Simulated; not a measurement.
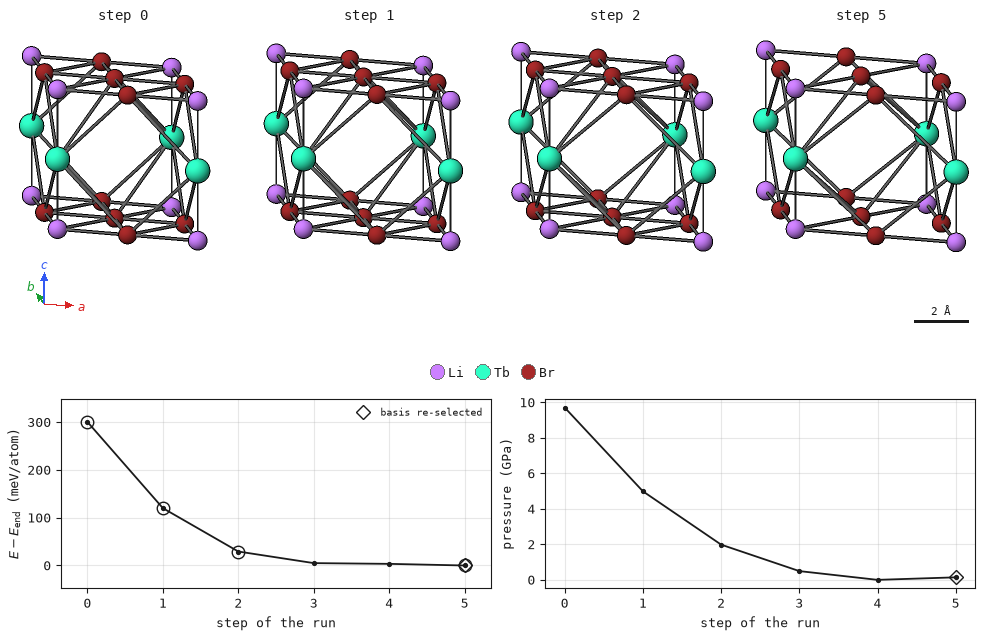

Frames of a relaxation of solid LiTbBr₃ (a generated structure, set up in P6/mmm) (coarse preliminary run), marked on the history of the run. The picture is a ball-and-stick view of the cell of the calculation, seen slightly off an axis.

Method: DFT PBE, scalar-relativistic, plane waves, PAW; 4f electrons in the core of a trivalent norm-conserving potential.

Input
```yaml
crystal:
  lattice:
    - [5.53318521, 0.0, 0.0]
    - [-2.76659261, 4.79187896, 0.0]
    - [0.0, 0.0, 5.32389057]
  atoms:
    - { symbol: Li, position: [0.0, 0.0, 0.0] }
    - { symbol: Tb, position: [0.0, 0.0, 0.5] }
    - { symbol: Br, position: [0.5, 0.0, 0.0] }
    - { symbol: Br, position: [0.0, 0.5, 0.0] }
    - { symbol: Br, position: [0.5, 0.5, 0.0] }
basis:
  ecutwfc: 690
kpoints:
  mp_grid: { grid: [6, 6, 4] }
hamiltonian:
  xc: pbe
  pseudopotentials:
    kind: paw
    paw: { Tb: "pseudopotentials/pbe/nc/lanthanide_3plus/Tb.nc.paw" }
scf:
  occupations: { method: gaussian, width: 0.1 }
  lower_state_search: "off"
output:
  forces: true
  stress: true
  eigenvalues: true
relax:
  adjacent_minimum: "off"
  f_tol: 0.04
  max_steps: 70
  cell: { stress_tol: 0.4 }
```

Run as
```bash
dft run input.yaml --threads 1 --pin off --max-ram 2560MiB --backend cpu --events-out ev --progress --plain --runs-dir out
```

What happens along the run?

Answer. No atom moves by more than 0.005 Å relative to the cell. The volume changes by +32.3 %, with a = b 5.533 → 6.344 Å (+14.6 %), c 5.324 → 5.357 Å (+0.6 %). Near-neighbour distances that change, for instance: Li1–Br3 2.767 → 3.172 Å, Br3–Br4 2.767 → 3.172 Å, Tb2–Br3 3.839 → 4.152 Å, Li1–Tb2 2.662 → 2.679 Å. The space group stays P6/mmm (No. 191). Over 4 accepted moves (5 points after the start) the energy falls by 301 meV per atom. All forces vanish by symmetry, so only the cell relaxes. The pressure goes from 9.71 to 0.14 GPa. The SCF was repeated once at an unchanged geometry on a basis and grid sized afresh for the cell, which shifted the energy by 3.4 meV per atom at most. Energy changes below include the shifts from bases selected anew. From step 0 to 1: volume +10.7 %, energy −181 meV per atom. From step 1 to 2: volume +9.5 %, energy −90.8 meV per atom. From step 2 to 5: volume +9.0 %, energy −29.2 meV per atom.

Limits of the set-up: an odd number of electrons was run without spin polarisation, which fails if the electron would localise.

Time and hardware: the PBE cell relaxation behind this (5 atoms in its input) took 2.5 min of wall time on one thread of Intel Xeon at 2.5 GHz (Skylake/Cascade Lake), with a peak memory of 0.58 GiB. The host was shared, so the time is rough. The program was a development build.
